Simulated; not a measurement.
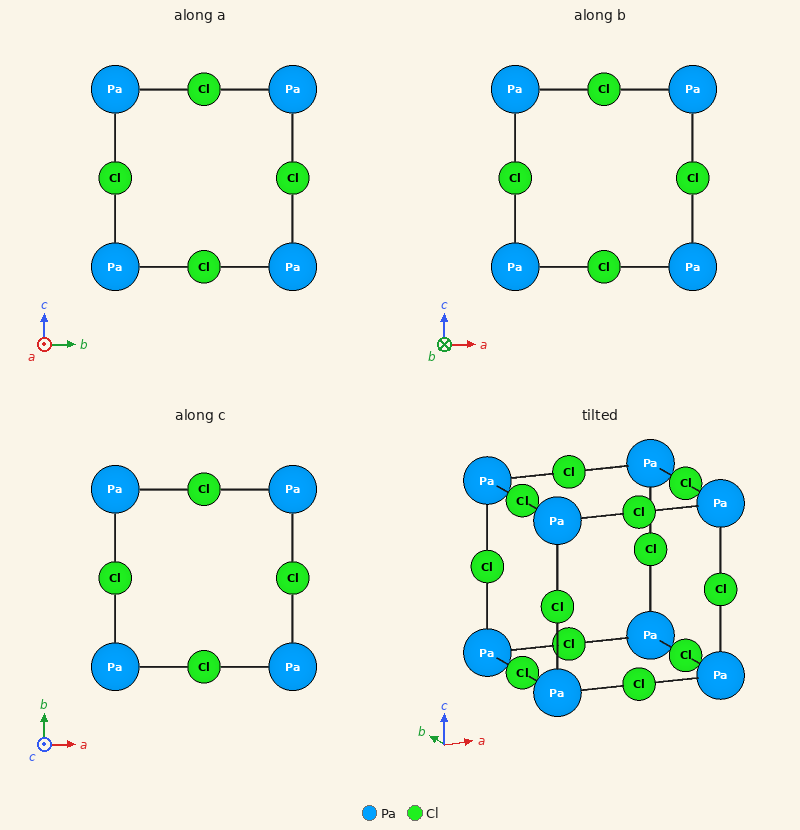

We look at a spheres-only model of the crystal along the a axis, along the b axis, along the c axis and slightly off an axis. The box is the conventional unit cell; atoms on or close to its faces, edges and corners are drawn wherever they repeat.

Lattice parameters: a = 5.905 Å, b = 5.905 Å, c = 5.905 Å, α = 90.00°, β = 90.00°, γ = 90.00°. Put a along x and b in the xy plane.

### From the views, write a POSCAR file.

```
Pa Cl
1.0
     5.905    0.000    0.000
     0.000    5.905    0.000
     0.000    0.000    5.905
Pa Cl
1 3
Direct
  0.0000 0.0000 0.0000
  0.5000 0.0000 0.0000
  0.0000 0.0000 0.5000
  0.0000 0.5000 0.0000
```

The structure was taken from a structure type filled with these elements by a generator (whether the compound takes this form wasn't checked). Earlier steps of the study may have refined or changed the cell and positions. An electronic-structure calculation with the program was run on it.

At this level of theory the cell isn't at rest (stretched, at -5 GPa), so its distances can differ from those at equilibrium, the more so the softer the solid.

Time and hardware: the PBEsol single point behind this (4 atoms in its input) took 5.4 s of wall time on 4 threads of Arm Neoverse N1, with a peak memory of 0.55 GiB. The command was `dft run input.yaml --threads 4 --pin off --max-ram 4096MiB --backend cpu --events-out ev --progress --plain --runs-dir out`. The host was shared, so the time is rough. The program was a development build.
